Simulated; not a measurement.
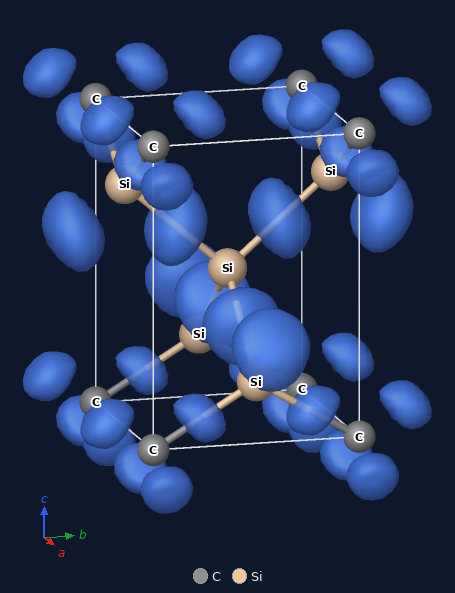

Si₃C. Isosurface of the ELF at 0.85 (blue), seen slightly off an axis. Core shells and regions of very low density are left out. Sticks mark near contacts.

Space group P-4m2; started from the ordered alloy on diamond lattice prototype, which need not be the ambient phase.

Level of theory: DFT, HSE06, plane waves, PAW.

Core electrons are frozen (PAW), and the valence fields are smoothed inside the atomic spheres.

The calculation's input:

```
crystal:
  lattice:
    - [3.4318102017, 0.0, 0.0]
    - [0.0, 3.4318102017, 0.0]
    - [0.0, 0.0, 5.0004336163]
  atoms:
    - { symbol: C, position: [0.0, 0.0, 0.0] }
    - { symbol: Si, position: [0.0, 0.5, 0.2031984776] }
    - { symbol: Si, position: [0.5, 0.5, 0.5] }
    - { symbol: Si, position: [0.5, 0.0, 0.7968015224] }
kpoints:
  mp_grid: { grid: [4, 4, 2] }
hamiltonian:
  xc: hse06
scf:
  occupations: { method: fermi_dirac, width: 0.02 }
  n_extra_bands: 5
output:
  forces: true
  stress: true
  eigenvalues: true
  write_density: true
  write_potential: true
  elf: true
  volumetric_format: npy
```

Command:

```sh
dft run input.yaml --threads 4 --pin off --max-ram 3686MiB --backend cpu --events-out ev --progress --plain --runs-dir out
```

Below, planes, directions and counts refer to the conventional cell (a = 3.43 Å, b = 3.43 Å, c = 5.00 Å, α = 90.00°, β = 90.00°, γ = 90.00°).

> Where are the electrons localised?

At this value the surface marks out four regions between bonded C–Si atoms (shared pairs) and four regions between bonded Si–Si atoms (shared pairs), counted in one cell of 4 atoms. Any copies at cell faces, edges or corners count once.

Values along some short contacts:
Si–C (1.99 Å): the ELF peaks at about 0.95 between the atoms, as expected for a covalent bond. Si–Si (2.27 Å): the ELF peaks at about 0.95 between the atoms: a covalent bond.

Time and hardware: the HSE06 single point behind this (4 atoms in its input) needed 10 s on 4 threads (processor not recorded). The program was a development build.
